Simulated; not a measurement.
# GaH3: geometry relaxation

System: GaH3.
Method: B3LYP/def2-SVP, RKS.

Figures and captions count atoms from 1; the log counts them from 0 in places.

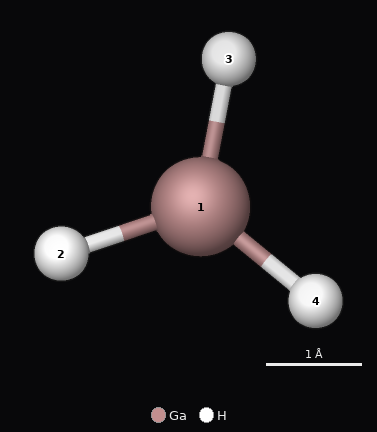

*The starting structure (ball-and-stick view, seen on its broad side; atoms are numbered from 1 in the order of the input). Sticks mark near contacts.*

Bond lengths as drawn: Ga–H 1.57 to 1.58 Å.

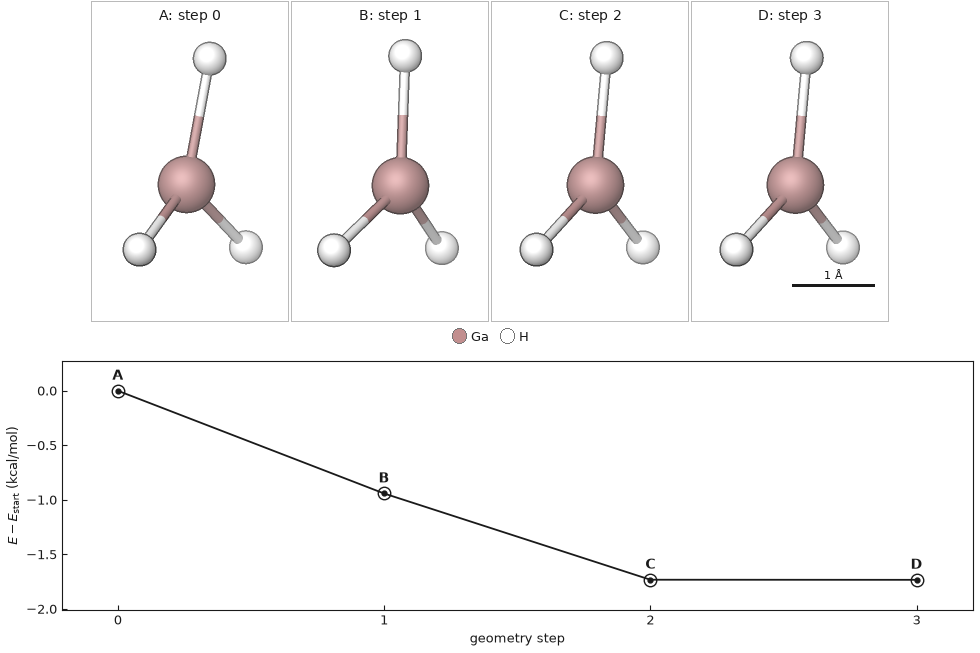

*Frames of the relaxation (ball-and-stick view, seen at a tilt) above the curves, on which the letters mark them (the first geometry is step 0 here and step 1 in the log).*

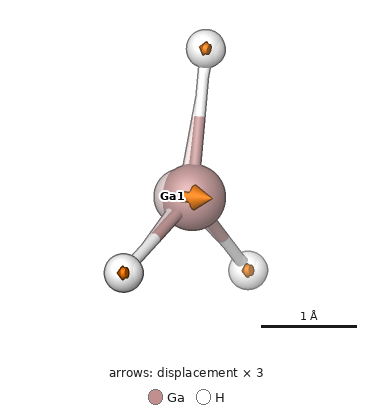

*Start (faint) and end (solid) with the displacements as orange arrows, magnified 3 times (ball-and-stick view, seen at a tilt). The two geometries are laid on each other by the best rigid fit.*

The atom that moves furthest after the best rigid fit is Ga1 (0.12 Å). By element the largest moves are Ga 0.12 Å, H 0.04 Å. Distances before and after: Ga1–H3 1.583 → 1.574 Å. After 3 geometry steps the energy has fallen by 1.73 kcal/mol. Largest force component: 0.82 eV/Å at the start, 0.0011 eV/Å at the end. (Atoms are counted from 1 in the order of the input.)

These pictures come from the run below.

## Input
```yaml
crystal:
  periodic: [false, false, false]
  atoms:
    - {symbol: Ga, position_ang: [0.882100, -0.551000, 1.475200]}
    - {symbol: H, position_ang: [0.306600, 0.146600, 2.760300]}
    - {symbol: H, position_ang: [1.885600, 0.253500, 0.552600]}
    - {symbol: H, position_ang: [0.870300, -2.125600, 1.370900]}
basis:
  gaussian:
    orbitals: def2-SVP
hamiltonian:
  xc: {name: B3LYP}
relax: {}
```

Launch command:
```bash
dft run molecule.yaml --threads 1 --pin off --max-ram 3480MiB --events-out events.jsonl --progress --plain --runs-dir runs
```

## Log
```
The last accepted step is kept in runs//last_step.txt (removed where the run ends without a failure and the disk answers)
Functional definition: B3LYP
  name "B3LYP"
  parameter a0 = 0.2
  parameter ax = 0.72
  parameter ac = 0.81
  exchange = (1 - a0 - ax)*slater_x + ax*b88_x + a0*exact_x
  correlation = (1 - ac)*vwn_rpa_c + ac*lyp_c
508 factors; integrals over basis functions are off by at most 3.3e-4 eV
mean field evaluation 1: about -52419.8530 eV, gradient 2.3e1 eV
mean field evaluation 2: about -52419.9536 eV, gradient 2.6e1 eV
mean field evaluation 4: about -52420.6516 eV, gradient 2.4e-1 eV
mean field evaluation 8: about -52420.6493 eV, gradient 4.3e-3 eV
mean field -52420.64925582 eV, -1926.4233281593 hartree, gradient 4.7e-5 eV, S^2 0.000000; 0 other end points of the search recorded, 0 dependent functions left out
the calculation of the forces begins
reference -52420.64946192 eV, -1926.4233357333 hartree; 17, 17 occupied and 30, 30 virtual orbitals, 508 factors
relax step   1: F+E_penalty+E_count = -52420.64925582 eV  Δ(F+E_penalty+E_count) = +0.000e0 eV  max|allowed force component| = 8.202e-1 eV/Å  Δτ_max = 0.0000 Å  (19 SCF iters, accepted)
these checks for a lower state are left out or cut short: starts, cluster_reference, orbital_swaps, neighbouring_geometries, increment
508 factors; integrals over basis functions are off by at most 3.1e-4 eV
mean field evaluation 16: about -52420.6901 eV, gradient 1.2e-5 eV
mean field -52420.69008475 eV, -1926.4248285947 hartree, gradient 5.2e-5 eV, S^2 0.000000; 0 other end points of the search recorded, 0 dependent functions left out
the calculation of the forces begins
reference -52420.69029172 eV, -1926.4248362006 hartree; 17, 17 occupied and 30, 30 virtual orbitals, 508 factors
relax step   2: F+E_penalty+E_count = -52420.69008475 eV  Δ(F+E_penalty+E_count) = -4.083e-2 eV  max|allowed force component| = 4.312e-1 eV/Å  Δτ_max = 0.1950 Å  (21 SCF iters, accepted)
these checks for a lower state are left out or cut short: starts, cluster_reference, orbital_swaps, neighbouring_geometries, increment
508 factors; integrals over basis functions are off by at most 3.0e-4 eV
mean field -52420.72435915 eV, -1926.4260881557 hartree, gradient 5.1e-5 eV, S^2 0.000000; 0 other end points of the search recorded, 0 dependent functions left out
the calculation of the forces begins
reference -52420.72456581 eV, -1926.4260957502 hartree; 17, 17 occupied and 30, 30 virtual orbitals, 508 factors
relax step   3: F+E_penalty+E_count = -52420.72435915 eV  Δ(F+E_penalty+E_count) = -3.427e-2 eV  max|allowed force component| = 1.968e-2 eV/Å  Δτ_max = 0.0709 Å  (21 SCF iters, accepted)
these checks for a lower state are left out or cut short: starts, cluster_reference, orbital_swaps, neighbouring_geometries, increment
508 factors; integrals over basis functions are off by at most 3.0e-4 eV
mean field -52420.72440166 eV, -1926.4260897177 hartree, gradient 1.6e-5 eV, S^2 0.000000; 0 other end points of the search recorded, 0 dependent functions left out
the calculation of the forces begins
reference -52420.72460835 eV, -1926.4260973135 hartree; 17, 17 occupied and 30, 30 virtual orbitals, 508 factors
relax step   4: F+E_penalty+E_count = -52420.72440166 eV  Δ(F+E_penalty+E_count) = -4.251e-5 eV  max|allowed force component| = 1.088e-3 eV/Å  Δτ_max = 0.0014 Å  (16 SCF iters, accepted)
508 factors; integrals over basis functions are off by at most 3.0e-4 eV
mean field evaluation 32: about -52420.7253 eV, gradient 1.8e-1 eV
mean field -52420.72440166 eV, -1926.4260897177 hartree, gradient 1.6e-5 eV, S^2 0.000000; 1 other end points of the search recorded, 0 dependent functions left out
the calculation of the forces begins
reference -52420.72460835 eV, -1926.4260973135 hartree; 17, 17 occupied and 30, 30 virtual orbitals, 508 factors
Total energy: -52420.72460835 eV, -1926.4260973135 hartree
Atom 0 at     0.986157    -0.569122     1.539751 Å, force    -0.000044     0.000010    -0.000021 eV/Å
Atom 1 at     0.269788     0.152121     2.741254 Å, force    -0.000512     0.000562     0.000899 eV/Å
Atom 2 at     1.855286     0.264666     0.526630 Å, force     0.000605     0.000517    -0.000694 eV/Å
Atom 3 at     0.833370    -2.124165     1.351365 Å, force    -0.000050    -0.001088    -0.000185 eV/Å
Dipole moment:     0.000006     0.000005     0.000003 e Å
```

## Trajectory as extended XYZ (Å, eV, eV/Å), 4 frames, from step=1 to step=4
```
4
Properties=species:S:1:pos:R:3:forces:R:3 step=1 energy=-52420.64926
Ga    0.8821   -0.5510    1.4752    0.8202  -0.1407   0.3878
H     0.3066    0.1466    2.7603   -0.2777   0.0683  -0.1059
H     1.8856    0.2535    0.5526   -0.2857   0.0206  -0.1289
H     0.8703   -2.1256    1.3709   -0.2568   0.0518  -0.1530
4
Properties=species:S:1:pos:R:3:forces:R:3 step=2 energy=-52420.69009
Ga    1.0435   -0.5797    1.5808   -0.4312   0.0802  -0.3349
H     0.2418    0.1642    2.7424    0.2721  -0.1515  -0.1038
H     1.8475    0.2795    0.4999   -0.0184  -0.1886   0.3001
H     0.8119   -2.1405    1.3359    0.1775   0.2599   0.1386
4
Properties=species:S:1:pos:R:3:forces:R:3 step=3 energy=-52420.72436
Ga    0.9866   -0.5692    1.5399   -0.0032   0.0006  -0.0011
H     0.2703    0.1514    2.7401   -0.0080   0.0091   0.0157
H     1.8545    0.2641    0.5274    0.0119   0.0100  -0.0123
H     0.8333   -2.1229    1.3516   -0.0007  -0.0197  -0.0022
4
Properties=species:S:1:pos:R:3:forces:R:3 step=4 energy=-52420.72440
Ga    0.9862   -0.5691    1.5398    0.0000   0.0000   0.0000
H     0.2698    0.1521    2.7413   -0.0005   0.0006   0.0009
H     1.8553    0.2647    0.5266    0.0006   0.0005  -0.0007
H     0.8334   -2.1242    1.3514   -0.0001  -0.0011  -0.0002
```

## Results in brief

| quantity | value |
| --- | --- |
| outcome | converged |
| total energy | −1926.426097 hartree |
| basis functions | 47 |
| largest force | 0.001 eV/Å |
| SCF solution under orbital rotations | stable |
| dipole moment | 0.00 D |
| hardware | 1 thread of Arm Neoverse V1, 24 GiB of memory available, shared host |
| wall time | 4.2 s |
| peak memory | 0.092 GiB |
